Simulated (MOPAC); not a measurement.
WO₂F₂: property calculation

System: WO₂F₂, SMILES [O]=[W](=[O])([F])[F].
Method: PM6, closed shell, COSMO solvent chloroform (MOPAC 23.2.5).

The geometry comes from this level: GFN2-xTB.

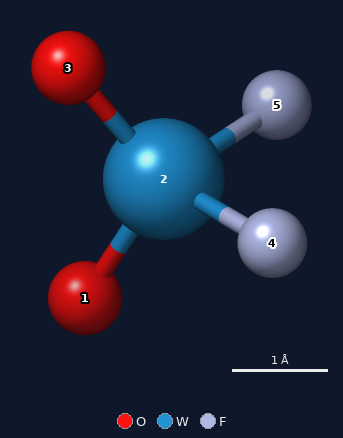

**Figure 1.** The structure as given in the input (ball-and-stick view, seen at a tilt; atoms are numbered from 1 in the order of the input). Sticks mark near contacts. Bond lengths as drawn: F–W 1.84 Å and O–W 1.68 Å.

The input (input.mop)
```
PM6 BONDS EPS=4.71 DISP 1SCF AUX(PRECISION=9) THREADS=1
PM6 properties
[O]=[W](=[O])([F])[F]
O     -0.795740 +1    -0.524020 +1     1.457430 +1
W      0.038520 +1    -0.063270 +1     0.068360 +1
O      1.564960 +1    -0.761080 +1    -0.077250 +1
F     -0.970120 +1    -0.419220 +1    -1.425520 +1
F      0.162370 +1     1.767580 +1    -0.023030 +1
```

Machine: 1 thread of AMD EPYC (Zen 3), 64 GiB of memory available, shared host.

Launched with:
```bash
mopac input.mop
```

What the program printed
```
MOPAC v23.2.5
PM6 CALCULATION RESULTS

 *  PM6        - The PM6 Hamiltonian to be used
 *  EPS=4.71   - USE COSMO IMPLICIT SOLVATION MODEL
 *  1SCF       - DO 1 SCF AND THEN STOP
 *  THREADS=1  - MULTI-THREADING NOT USED
 *  AUX        - OUTPUT AUXILIARY INFORMATION
 *  DISP       - PRINT DISPERSION AND HYDROGEN BOND ENERGIES
 *  BONDS      - FINAL BOND-ORDER MATRIX TO BE PRINTED
PM6 BONDS EPS=4.71 DISP 1SCF AUX(PRECISION=9) THREADS=1
 PM6 properties
 [O]=[W](=[O])([F])[F]
   ATOM   CHEMICAL          X               Y               Z
  NUMBER   SYMBOL      (ANGSTROMS)     (ANGSTROMS)     (ANGSTROMS)

     1       O         -0.79574000  *  -0.52402000  *   1.45743000  *
     2       W          0.03852000  *  -0.06327000  *   0.06836000  *
     3       O          1.56496000  *  -0.76108000  *  -0.07725000  *
     4       F         -0.97012000  *  -0.41922000  *  -1.42552000  *
     5       F          0.16237000  *   1.76758000  *  -0.02303000  *

          CARTESIAN COORDINATES

    NO.       ATOM           X           Y           Z

     1         O         -0.7957     -0.5240      1.4574
     2         W          0.0385     -0.0633      0.0684
     3         O          1.5650     -0.7611     -0.0773
     4         F         -0.9701     -0.4192     -1.4255
     5         F          0.1624      1.7676     -0.0230

           Empirical Formula: O2 W F2  =     5 atoms

      MOLECULAR POINT GROUP   :   C2v

      RHF CALCULATION, NO. OF DOUBLY OCCUPIED LEVELS = 16

 -------------------------------------------------------------------------------
 PM6 BONDS EPS=4.71 DISP 1SCF AUX(PRECISION=9) THREADS=1
 PM6 properties
 [O]=[W](=[O])([F])[F]

     1SCF WAS SPECIFIED, SO BFGS WAS NOT USED
     SCF FIELD WAS ACHIEVED

                              PM6 CALCULATION

          FINAL HEAT OF FORMATION =       -220.19386 KCAL/MOL =    -921.29111 KJ/MOL

          TOTAL ENERGY            =     -39139.28530 KCAL/MOL = ELECTRONIC ENERGY + CORE-CORE REPULSION + SOLVATION ENERGY
          ENERGY OF ATOMS         =      38919.09144 KCAL/MOL
                              SUM =       -220.19386 KCAL/MOL
          DISPERSION ENERGY       =          0.00000 KCAL/MOL
                              SUM =       -220.19386 KCAL/MOL = FINAL HEAT OF FORMATION

          VAN DER WAALS AREA      =        105.30 SQUARE ANGSTROMS

          TOTAL ENERGY            =      -1697.24005 EV
          ELECTRONIC ENERGY       =      -1913.80921 EV
          CORE-CORE REPULSION     =        216.56917 EV

          DIELECTRIC ENERGY       =         -0.09696 EV
          COSMO AREA              =        105.30 SQUARE ANGSTROMS
          COSMO VOLUME            =         93.58 CUBIC ANGSTROMS

          IONIZATION POTENTIAL    =         10.207099 EV
          HOMO LUMO ENERGIES (EV) =        -10.207  0.124
          NO. OF FILLED LEVELS    =         16
          MOLECULAR WEIGHT        =        253.8456         POINT GROUP:  C2v

          MOLECULAR DIMENSIONS (Angstroms)

            Atom       Atom       Distance
            F     5    O     3     2.89211
            F     4    O     1     2.88754
            O     3    O     1     2.00132

          SCF CALCULATIONS        =          2

          WALL-CLOCK TIME         =      0.016 SECONDS
          COMPUTATION TIME        =      0.014 SECONDS

   ATOM   CHEMICAL          X               Y               Z
  NUMBER   SYMBOL      (ANGSTROMS)     (ANGSTROMS)     (ANGSTROMS)

     1       O         -0.79574000  *  -0.52402000  *   1.45743000  *
     2       W          0.03852000  *  -0.06327000  *   0.06836000  *
     3       O          1.56496000  *  -0.76108000  *  -0.07725000  *
     4       F         -0.97012000  *  -0.41922000  *  -1.42552000  *
     5       F          0.16237000  *   1.76758000  *  -0.02303000  *

                             CARTESIAN COORDINATES

   1    O       -0.795740000    -0.524020000     1.457430000
   2    W        0.038520000    -0.063270000     0.068360000
   3    O        1.564960000    -0.761080000    -0.077250000
   4    F       -0.970120000    -0.419220000    -1.425520000
   5    F        0.162370000     1.767580000    -0.023030000

           Empirical Formula: O2 W F2  =     5 atoms

      MOLECULAR POINT GROUP   :   C2v

                  EIGENVALUES
 -40.70496 -39.92228 -29.02096 -28.83497 -17.53878 -16.59797 -16.52417 -15.57291
 -15.16749 -14.27921 -13.78848 -12.44612 -12.24606 -11.96585 -11.07432 -10.20710
   0.12444   0.19172   1.24982   1.93540   2.58172   2.84173   3.00281   5.38136
   5.67255

              NET ATOMIC CHARGES AND DIPOLE CONTRIBUTIONS

  ATOM NO.   TYPE          CHARGE      No. of ELECS.   s-Pop       p-Pop       d-Pop
    1          O          -0.214462        6.2145     1.64316     4.57130
    2          W           0.945308        5.0547     0.89098     1.14296     3.02076
    3          O          -0.214328        6.2143     1.64322     4.57111
    4          F          -0.258418        7.2584     1.90038     5.35804
    5          F          -0.258100        7.2581     1.90038     5.35772
 DIPOLE           X         Y         Z       TOTAL
 POINT-CHG.     0.386    -0.635     0.687     1.012
 HYBRID        -0.681     1.138    -1.222     1.804
 SUM           -0.295     0.503    -0.536     0.792

          ATOMIC ORBITAL ELECTRON POPULATIONS

     Atom    s        px        py        pz      x^2-y^2     xz        z^2       yz        xy
    1  O   1.64316   1.49405   1.47248   1.60476
    2  W   0.89098   0.39789   0.36810   0.37697   0.59925   0.62512   0.60342   0.58677   0.60620
    3  O   1.64322   1.61232   1.49231   1.46648
    4  F   1.90038   1.81790   1.79109   1.74905
    5  F   1.90038   1.84262   1.71174   1.80335

          BONDING CONTRIBUTION OF EACH M.O.

  0.4498  0.3889  1.3053  1.3214  0.9940  1.0696  1.1642  0.7257  0.9393  1.3110
  0.7181  0.9008  1.1887  0.5986  1.0988  0.5815 -1.4714 -1.2208 -1.2647 -1.9054
 -1.9946 -1.5122 -2.0539 -1.7807 -1.5521

            (VALENCIES)   BOND ORDERS

     1  O     (2.629)     2  W 2.381     3  O 0.108     4  F 0.070     5  F 0.070

     2  W     (6.951)     1  O 2.381     3  O 2.382     5  F 1.094     4  F 1.094

     3  O     (2.629)     2  W 2.382     1  O 0.108     4  F 0.070     5  F 0.070

     4  F     (1.274)     2  W 1.094     1  O 0.070     3  O 0.070     5  F 0.040

     5  F     (1.274)     2  W 1.094     1  O 0.070     3  O 0.070     4  F 0.040

 *                    *
 * JOB ENDED NORMALLY *
 *                    *

 TOTAL JOB TIME:             0.02 SECONDS

 == MOPAC DONE ==
```

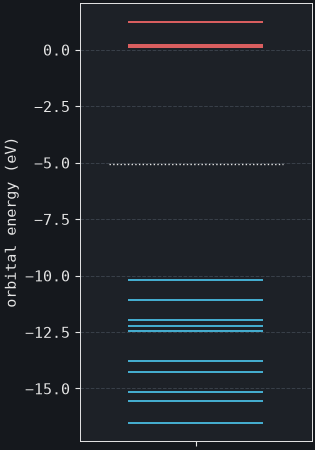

**Figure 2.** Orbital energies near the frontier; the dotted line parts filled from empty levels, and levels within 0.02 eV of each other stand side by side. Highest filled −10.21 eV, lowest empty 0.12 eV, 10.33 eV apart.

Key numbers

| quantity | value |
| --- | --- |
| outcome | converged |
| total energy | −62.372421 hartree |
| dispersion energy | 0.000000 hartree |
| heat of formation | −220.19 kcal/mol |
| basis functions | 25 |
| HOMO | −10.21 eV |
| LUMO | 0.12 eV |
| dipole moment | 0.79 D |
| peak memory | 0.11 GiB |

Remarks

MOPAC's energies along a path are heats of formation.
